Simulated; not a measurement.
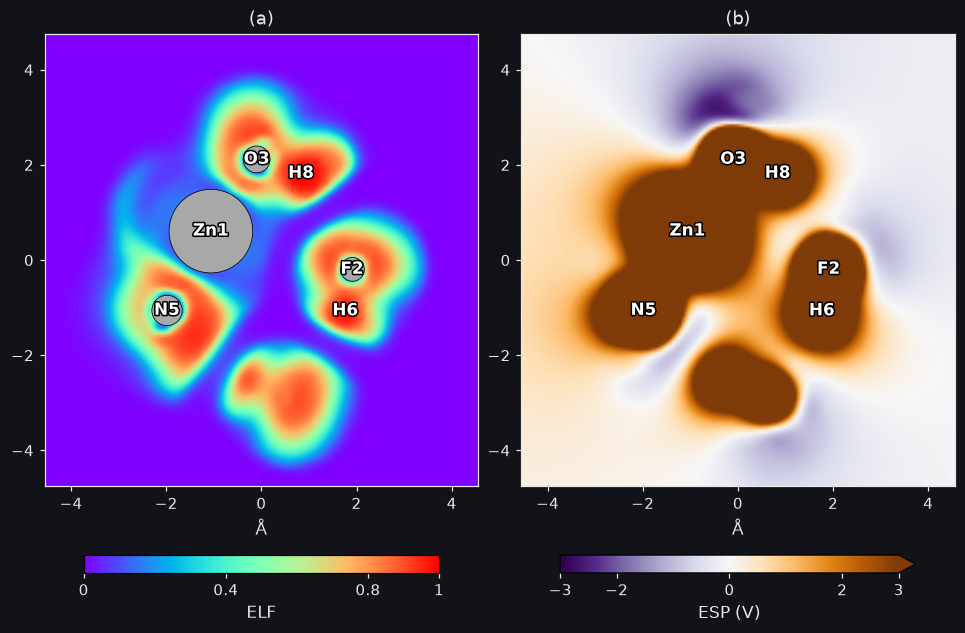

*H₃NOZn···HF···HF. (a) ELF; (b) electrostatic potential on the plane of atoms Zn1, O3 and H8. Grey discs cover the atomic cores in the ELF map.*

Not at a stationary point (largest force 1.9 eV/Å).

Computed with RKS BLYP-D4/def2-SVP.

```yaml
atoms:
  - { symbol: Zn, position_ang: [-0.6495, -0.5740, 1.0595] }
  - { symbol: F, position_ang: [1.9833, 0.9719, 0.6261] }
  - { symbol: O, position_ang: [0.0331, -0.2178, 2.6736] }
  - { symbol: H, position_ang: [0.1112, 0.4749, -1.9349] }
  - { symbol: N, position_ang: [-1.3176, -0.8430, -0.7051] }
  - { symbol: H, position_ang: [1.7976, 1.1927, -0.2482] }
  - { symbol: F, position_ang: [0.7865, 1.0654, -2.1608] }
  - { symbol: H, position_ang: [0.8468, 0.3011, 2.4973] }
  - { symbol: H, position_ang: [-1.2947, -1.8313, -0.9959] }
  - { symbol: H, position_ang: [-2.2966, -0.5397, -0.8115] }
```

> What do the fields say about this system?

- The section cuts through Zn, F, O, N and H sites.
- Zn1···F2 (3.08 Å): the ELF dips to about 0 between them.
- Zn–O (1.79 Å): the ELF peaks at about 0.85 in the valence shell of O, 0.6 Å from its nucleus, and is about 0.20 at the midpoint.
- Zn–N (1.91 Å): the ELF peaks at about 0.90 in the valence shell of N, 0.6 Å from its nucleus, and is about 0.25 at the midpoint.
- F–H (0.92 Å): the ELF climbs to about 1 towards the hydrogen, as it does in any bond to H; a covalent bond by its length.
- O–H (0.98 Å): the ELF climbs to about 1 towards the hydrogen: a covalent bond by its length.
- The ELF also peaks beside F7, F2 and O3, away from the bonds: lone-pair regions.
- Outside the dense part of the complex the potential is most negative (−2.6 V) near O3.

Cost: the BLYP-D4/def2-SVP relaxation behind this (10 atoms in its input) needed 14 s of wall time on 2 threads of AMD EPYC 9R45 (Zen 5), with a peak memory of 0.18 GiB. Command: `dft run input.yaml --threads 2 --pin off --max-ram 3072MiB --backend cpu --events-out ev --progress --plain --runs-dir out`. The host was shared with other jobs. The program was a development build.
